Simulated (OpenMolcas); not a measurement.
Single-point calculation of C4H10Hg (part 2 of 2)

The same run, continued: C4H10Hg (diethylmercury), SMILES C[CH2][Hg][CH2]C; RI-MP2/ANO-RCC-VDZP, RHF, DKH2 (OpenMolcas 26.06). The geometry comes from this level: GFN2-xTB.

Geometry of the input (Å):
```
C  0.5110  2.2427  2.2182
C  1.2293  0.9079  2.0444
Hg 0.4693  -0.4643  0.1629
C  -0.2511  -1.8971  -1.6890
C  -1.3929  -1.3494  -2.5399
H  -0.5562  2.1047  2.3883
H  0.9197  2.7708  3.0847
H  0.6412  2.8846  1.3477
H  1.1037  0.3031  2.9480
H  2.3000  1.0837  1.9008
H  -0.5471  -2.8554  -1.2509
H  0.6265  -2.0698  -2.3198
H  -1.1216  -0.4085  -3.0172
H  -1.6386  -2.0643  -3.3305
H  -2.2932  -1.1888  -1.9478
```

Output, continued
```
      SCF Algorithm: LK-RI/DF
      LK screening threshold:                     4.50E-02
      Local-Exchange (LK) algorithm.
       - the density matrix is decomposed
      The actual AO density is used
      Number of density matrices in core                 5
      Maximum number of NDDO SCF iterations            400
      Maximum number of HF SCF iterations              400
      Threshold for SCF energy change             1.00E-09
      Threshold for density matrix                1.00E-04
      Threshold for Fock matrix                   1.50E-04
      Threshold for linear dependence             1.00E-09
      Threshold at which DIIS is turned on        1.50E-01
      Maximum depth in the DIIS procedure                5
      Maximum depth in the BFGS Hessian update          30
      Threshold at which QNR/C2DIIS is turned on  7.50E-02
      Threshold for Norm(delta) (QNR/C2DIIS)      1.00E-03
      All orbitals punched on: SCFORB
--

      Input vectors read from INPORB
      Orbital file label: *Guess orbitals

++ Convergence information
                                   SCF        iterations: Energy and convergence statistics

Iter     Tot. SCF        One-elec.       Two-elec.     Energy      Max Dij or  Max Fij      DNorm      TNorm      AccCon     Time
         Energy          Energy          Energy        Change      Delta Norm                                                in Sec.

 The total and one-electron energies are shifted by a value of     19000. a.u.

   1  -760.622929435 -9227.847898673  7886.562541071   0.00E+00    3.30E-01*   9.51E-02*    1.47E+01   1.40E+03   None         1.
   2  -761.045406894 -9247.802854767  7906.095019705  -4.22E-01*   7.33E-02*   4.48E-02*    1.46E+01   1.40E+03   EDIIS        1.
   3  -761.096369674 -9237.837071134  7896.078273292  -5.10E-02*   6.87E-02*   1.74E-02*    1.46E+01   1.40E+03   c2DIIS       1.
   4  -761.107615003 -9245.217504083  7903.447460913  -1.12E-02*   3.08E-02*   7.91E-03*    1.46E+01   1.40E+03   QNRc2DIIS    1.
   5  -761.109597485 -9242.239180597  7900.467154944  -1.98E-03*   2.35E-02*   5.99E-03*    1.46E+01   1.40E+03   QNRc2DIIS    1.
   6  -761.110278192 -9243.961925442  7902.189219083  -6.81E-04*   3.05E-03*   5.02E-04*    1.46E+01   1.40E+03   QNRc2DIIS    1.
   7  -761.110290031 -9243.913075046  7902.140356848  -1.18E-05*   1.06E-03*   2.24E-04*    1.46E+01   1.40E+03   QNRc2DIIS    1.
   8  -761.110291925 -9243.958051537  7902.185331445  -1.89E-06*   1.78E-04    4.66E-05     1.46E+01   1.40E+03   QNRc2DIIS    1.
   9  -761.110291979 -9243.946581762  7902.173861616  -5.41E-08*   4.89E-05    3.01E-05     1.46E+01   1.40E+03   QNRc2DIIS    2.
  10  -761.110291984 -9243.945855700  7902.173135548  -5.71E-09*   1.37E-05    5.18E-06     1.46E+01   1.40E+03   QNRc2DIIS    2.
  11  -761.110291985 -9243.946948286  7902.174228134  -6.00E-10    4.37E-06    7.78E-07     1.46E+01   1.40E+03   QNRc2DIIS    2.

       Convergence after  11 Iterations
--

 *****************************************************************************************************************************
 *                                             SCF/KS-DFT Program, Final results                                             *
 *                                                       Final Results                                                       *
 *****************************************************************************************************************************

::    Total SCF energy                             -19761.1102919851
      One-electron energy                          -28243.9469482861
      Two-electron energy                            7902.1742281337
      Nuclear repulsion energy                        580.6624281673
      Kinetic energy (interpolated)                 29817.7371582393
      Virial theorem                                    0.6627300451
      Total spin, S(S+1)                                0.0000000000
      Total spin, S                                     0.0000000000
      Max non-diagonal density matrix element           0.0000040894
      Max non-diagonal Fock matrix element              0.0000002703

      No orbitals printed

++    Molecular charges:
      ------------------

      Mulliken charges per centre
      ---------------------------

                C1      C2      HG3     C4      C5      H6      H7      H8      H9      H10     H11     H12
      Total    5.7401  6.1270 79.6445  6.1270  5.7400  1.0744  1.0826  1.0744  1.0395  1.0397  1.0395  1.0397

      N-E      0.2599 -0.1270  0.3555 -0.1270  0.2600 -0.0744 -0.0826 -0.0744 -0.0395 -0.0397 -0.0395 -0.0397

                H13     H14     H15
      Total    1.0744  1.0827  1.0744

      N-E     -0.0744 -0.0827 -0.0744

      Total electronic charge=  114.000000

      Total            charge=   -0.000000
--

++    Static properties:
      ------------------

      LoProp Charges per center

                   C1       C2       HG3      C4       C5       H6       H7       H8       H9       H10
      Nuclear      6.0000   6.0000  80.0000   6.0000   6.0000   1.0000   1.0000   1.0000   1.0000   1.0000
      Electronic  -6.2548  -6.5374 -79.2553  -6.5373  -6.2548  -0.9152  -0.9196  -0.9151  -0.9152  -0.9150

      Total       -0.2548  -0.5374   0.7447  -0.5373  -0.2548   0.0848   0.0804   0.0849   0.0848   0.0850

                   H11      H12      H13      H14      H15
      Nuclear      1.0000   1.0000   1.0000   1.0000   1.0000
      Electronic  -0.9152  -0.9151  -0.9151  -0.9196  -0.9152

      Total        0.0848   0.0849   0.0849   0.0804   0.0848
--

++    Natural Bond Order analysis
      ---------------------------
      Based on LoProp computed density
      -------------------------------------------------------------------------------------
      Atom A       Atom B       Bond Order
      -------------------------------------------------------------------------------------
      NBO located      0.997 non-bonded electrons on atom C1
      NBO located      0.999 non-bonded electrons on atom C2
      NBO located      0.913 non-bonded electrons on atom C2
      NBO located      1.015 non-bonded electrons on atom HG3
      NBO located      1.007 non-bonded electrons on atom HG3
      NBO located      1.004 non-bonded electrons on atom HG3
      NBO located      0.999 non-bonded electrons on atom HG3
      NBO located      0.999 non-bonded electrons on atom HG3
      NBO located      1.001 non-bonded electrons on atom HG3
      NBO located      0.999 non-bonded electrons on atom HG3
      NBO located      1.000 non-bonded electrons on atom HG3
      NBO located      1.000 non-bonded electrons on atom HG3
      NBO located      1.000 non-bonded electrons on atom HG3
      NBO located      1.000 non-bonded electrons on atom HG3
      NBO located      1.000 non-bonded electrons on atom HG3
      NBO located      1.000 non-bonded electrons on atom HG3
      NBO located      1.000 non-bonded electrons on atom HG3
      NBO located      1.000 non-bonded electrons on atom HG3
      NBO located      1.000 non-bonded electrons on atom HG3
      NBO located      1.000 non-bonded electrons on atom HG3
      NBO located      1.000 non-bonded electrons on atom HG3
      NBO located      1.000 non-bonded electrons on atom HG3
      NBO located      1.000 non-bonded electrons on atom HG3
      NBO located      1.000 non-bonded electrons on atom HG3
      NBO located      1.000 non-bonded electrons on atom HG3
      NBO located      1.000 non-bonded electrons on atom HG3
      NBO located      1.000 non-bonded electrons on atom HG3
      NBO located      1.000 non-bonded electrons on atom HG3
      NBO located      1.000 non-bonded electrons on atom HG3
      NBO located      1.000 non-bonded electrons on atom HG3
      NBO located      1.000 non-bonded electrons on atom HG3
      NBO located      1.000 non-bonded electrons on atom HG3
      NBO located      1.000 non-bonded electrons on atom HG3
      NBO located      1.000 non-bonded electrons on atom HG3
      NBO located      1.000 non-bonded electrons on atom HG3
      NBO located      1.000 non-bonded electrons on atom HG3
      NBO located      1.000 non-bonded electrons on atom HG3
      NBO located      1.000 non-bonded electrons on atom HG3
      NBO located      1.000 non-bonded electrons on atom HG3
      NBO located      1.000 non-bonded electrons on atom HG3
      NBO located      1.000 non-bonded electrons on atom HG3
      NBO located      0.999 non-bonded electrons on atom C4
      NBO located      0.912 non-bonded electrons on atom C4
      NBO located      0.997 non-bonded electrons on atom C5
      The remaining   17.878 electrons are to be considered as diffuse
--

++    Molecular properties:
      ---------------------

      Charge (e):
                      =   -0.0000
      Dipole Moment (debye):
      Origin of the operator (angstrom)=    0.3668   -0.3629    0.1273
                   X=  4.0159E-02               Y= -3.5526E-02               Z=  1.0244E-02           Total=  5.4588E-02
      Quadrupole Moment (debye*angstrom):
      Origin of the operator (angstrom)=    0.3668   -0.3629    0.1273
                  XX= -5.5805E+01              XY= -4.2975E-01              XZ= -1.7099E+00              YY= -5.7327E+01
                  YZ= -2.5312E+00              ZZ= -5.8334E+01
      In traceless form (debye*angstrom)
                  XX=  2.0259E+00              XY= -6.4463E-01              XZ= -2.5649E+00              YY= -2.5786E-01
                  YZ= -3.7968E+00              ZZ= -1.7681E+00
--

--- Stop Module: scf /rc=_RC_ALL_IS_WELL_ ---
--- Module scf spent 17 seconds ---

--- Start Module: mbpt2 ---

                                               &MBPT2

                       available to each process: 1.9 GB of memory, 1 thread

WARNING!
Default frozen orbitals as non valence orbitals is overwritten by user input.
Default values:  38

      Cartesian coordinates in angstrom:
      -----------------------------------------------------
      No.  Label        X            Y            Z
      -----------------------------------------------------
       1   C1         0.51096000   2.24274000   2.21821000
       2   C2         1.22931000   0.90792000   2.04436000
       3   HG3        0.46932000  -0.46434000   0.16292000
       4   C4        -0.25108000  -1.89706000  -1.68896000
       5   C5        -1.39293000  -1.34936000  -2.53988000
       6   H6        -0.55615000   2.10466000   2.38833000
       7   H7         0.91968000   2.77084000   3.08466000
       8   H8         0.64116000   2.88457000   1.34765000
       9   H9         1.10373000   0.30315000   2.94803000
      10   H10        2.29998000   1.08369000   1.90083000
      11   H11       -0.54708000  -2.85544000  -1.25091000
      12   H12        0.62651000  -2.06983000  -2.31979000
      13   H13       -1.12163000  -0.40848000  -3.01719000
      14   H14       -1.63861000  -2.06429000  -3.33048000
      15   H15       -2.29316000  -1.18877000  -1.94778000
      -----------------------------------------------------
      Nuclear repulsion energy =  580.66242817

      Contents of RUNFILE file:
      -------------------------

      Symmetry species                           1
                                                 a
      Number of basis functions                165
      Frozen occupied orbitals                  17
      Active occupied orbitals                  40
      Active external orbitals                 108
      Deleted external orbitals                  0

      Reference numbers of frozen occupied orbitals according to the original input sequence
      symmetry species 1                        1  2  3  4  5  6  7  8  9 10 11 12 13 14 15 16 17

      Energies of the active occupied orbitals

      symmetry species 1                   -23.387173    -14.383797    -14.383795    -14.379229    -14.379149
                                           -14.376514    -11.225205    -11.225196    -11.207707    -11.207700
                                            -5.116693     -4.421031     -4.421031     -4.416836     -4.416834
                                            -4.414820     -4.414723     -4.414193     -3.074034     -3.073917
                                            -3.069762     -0.998403     -0.997041     -0.811520     -0.806752
                                            -0.633723     -0.630891     -0.630859     -0.628812     -0.625955
                                            -0.591438     -0.583733     -0.554473     -0.553163     -0.498074
                                            -0.494182     -0.480601     -0.478011     -0.387440     -0.291144

      Energies of the active external orbitals

      symmetry species 1                     0.068178      0.077333      0.081228      0.102588      0.131483
                                             0.154122      0.171402      0.181644      0.190280      0.216925
                                             0.221732      0.252959      0.278144      0.371834      0.441065
                                             0.467567      0.538536      0.540307      0.545614      0.557027
                                             0.595833      0.598080      0.646697      0.664244      0.685355
                                             0.702352      0.703491      0.727514      0.747401      0.772839
                                             0.786286      0.831723      0.846118      0.872823      0.878270
                                             0.888864      0.895420      0.904441      0.923659      0.929848
                                             0.930062      0.941375      0.969718      0.991793      1.039132
                                             1.115438      1.124759      1.276737      1.311231      1.316857
                                             1.317805      1.327707      1.410230      1.415518      1.449912
                                             1.459057      1.480631      1.509726      1.606931      1.625998
                                             1.739660      1.741681      1.749182      1.750951      1.754597
                                             1.790356      1.802485      1.813743      1.828069      1.832015
                                             1.924708      1.937452      1.964447      1.986333      2.022496
                                             2.037977      2.038592      2.046012      2.089934      2.094999
                                             2.124360      2.154980      2.156832      2.209973      2.234177
                                             2.282610      2.344951      2.370777      2.395421      2.414128
                                             2.443312      2.535689      2.573177      2.611752      2.624651
                                             2.625147      2.631623      2.640828      2.807173      2.873816
                                             3.063234      3.074364      3.123109      3.124275      3.125215
                                             3.147779      3.162813      3.183442

      ********************************************************************************************************
      *                                               Results                                                *
      ********************************************************************************************************

       SCF energy                           =   -19761.1102919851 a.u.
       Second-order correlation energy      =       -1.1692726737 a.u.
       ( Opposite-Spin contribution         =       -0.8213768096 )

       Total energy                         =   -19762.2795646587 a.u.

       Reference weight ( Cref**2 )         =        0.73934

::    Total MBPT2 energy                           -19762.2795646587

       Zeroth-order energy (E0)             =   -11858.9360638514 a.u.

       Shanks-type energy S1(E)             =   -19762.2797376998 a.u.

--- Stop Module: mbpt2 /rc=_RC_ALL_IS_WELL_ ---
--- Module mbpt2 spent 1 second ---

.##################.
.# Happy landing! #.
.##################.

    Timing: Wall=75.18 User=72.65 System=2.51
```

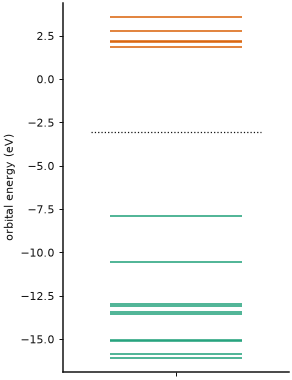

Figure 1. Orbital energies near the frontier (SCF reference); the dotted line parts filled from empty levels, and levels within 0.02 eV of each other stand side by side. Highest filled −7.92 eV, lowest empty 1.86 eV, 9.78 eV apart.

Key numbers

```csv
quantity,value
outcome,converged
total energy,−19762.279565 hartree
SCF energy,−19761.110292 hartree
MP2 energy,−19762.279565 hartree
correlation energy,−1.169273 hartree
basis functions,165
HOMO of the SCF reference,−7.92 eV
LUMO of the SCF reference,1.86 eV
wall time,76 s
peak memory,0.77 GiB
```

Hardware: one thread of Arm Neoverse V1. The host was shared with other jobs.
